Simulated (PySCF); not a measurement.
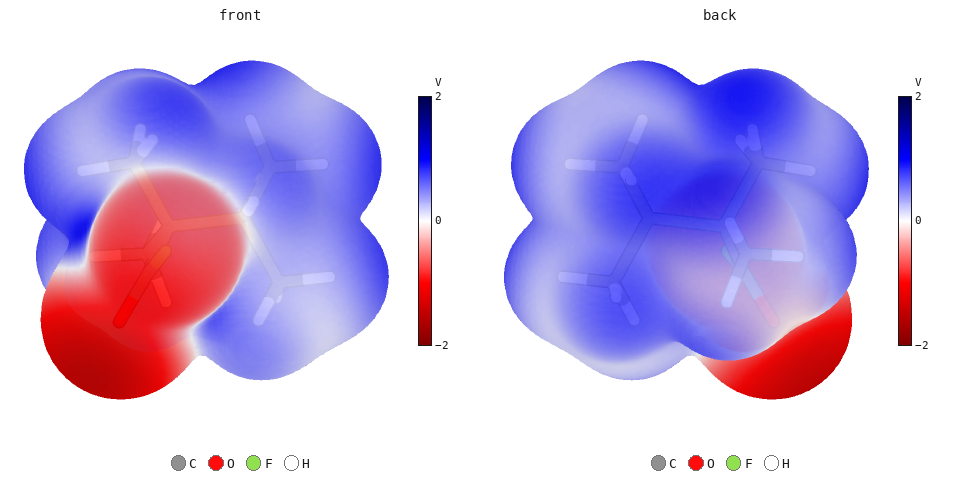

Figure 1: C₇H₁₃FO (SMILES CC(C)C(C)(C)C(=O)F). The electrostatic potential painted on the density surface at 0.002 e/bohr³, seen from the front and from behind; the colour scale runs from red (negative) to blue (positive).

Geometry: GFN2-xTB.

These are results of PySCF 2.14.0, PBE0/pcSseg-1, SCF density, gas phase, non-relativistic, not measurements.

```json
{"atom": "C", "x (Å)": "-1.4216", "y (Å)": "-1.3051", "z (Å)": "0.4080"}
{"atom": "C", "x (Å)": "-0.9113", "y (Å)": "0.1151", "z (Å)": "0.1768"}
{"atom": "C", "x (Å)": "-1.5294", "y (Å)": "0.6809", "z (Å)": "-1.1025"}
{"atom": "C", "x (Å)": "0.6392", "y (Å)": "0.2104", "z (Å)": "0.1479"}
{"atom": "C", "x (Å)": "1.2470", "y (Å)": "-0.2906", "z (Å)": "1.4694"}
{"atom": "C", "x (Å)": "1.2767", "y (Å)": "-0.5283", "z (Å)": "-1.0293"}
{"atom": "C", "x (Å)": "1.0100", "y (Å)": "1.6650", "z (Å)": "0.0404"}
{"atom": "O", "x (Å)": "1.6745", "y (Å)": "2.2276", "z (Å)": "-0.7558"}
{"atom": "F", "x (Å)": "0.4867", "y (Å)": "2.3924", "z (Å)": "1.0785"}
{"atom": "H", "x (Å)": "-2.5092", "y (Å)": "-1.2951", "z (Å)": "0.4136"}
{"atom": "H", "x (Å)": "-1.0984", "y (Å)": "-1.9736", "z (Å)": "-0.3853"}
{"atom": "H", "x (Å)": "-1.0864", "y (Å)": "-1.7015", "z (Å)": "1.3620"}
{"atom": "H", "x (Å)": "-1.2494", "y (Å)": "0.7309", "z (Å)": "1.0177"}
{"atom": "H", "x (Å)": "-1.3423", "y (Å)": "0.0238", "z (Å)": "-1.9479"}
{"atom": "H", "x (Å)": "-2.6062", "y (Å)": "0.7734", "z (Å)": "-0.9809"}
{"atom": "H", "x (Å)": "-1.1291", "y (Å)": "1.6658", "z (Å)": "-1.3334"}
{"atom": "H", "x (Å)": "0.7393", "y (Å)": "0.1523", "z (Å)": "2.3230"}
{"atom": "H", "x (Å)": "1.1653", "y (Å)": "-1.3719", "z (Å)": "1.5296"}
{"atom": "H", "x (Å)": "2.3021", "y (Å)": "-0.0282", "z (Å)": "1.5211"}
{"atom": "H", "x (Å)": "1.0033", "y (Å)": "-1.5790", "z (Å)": "-1.0145"}
{"atom": "H", "x (Å)": "0.9689", "y (Å)": "-0.0907", "z (Å)": "-1.9743"}
{"atom": "H", "x (Å)": "2.3597", "y (Å)": "-0.4541", "z (Å)": "-0.9649"}
```

Which sites attract a positive test charge, and which a negative one?

A positive charge is drawn to the negative regions and a negative charge to the positive ones. The most negative region (about −1.5 V) lies over O8, the most positive (about +0.9 V) over C7, H18 and H20. O8 is a likely acceptor of a hydrogen bond.

What dipole moment does the calculation give?

Its dipole moment is 3.20 D.

Timing: the PBE0/pcSseg-1 NMR shielding run behind this (22 atoms in its input) took 2.4 min (wall time) on one thread (processor not recorded).
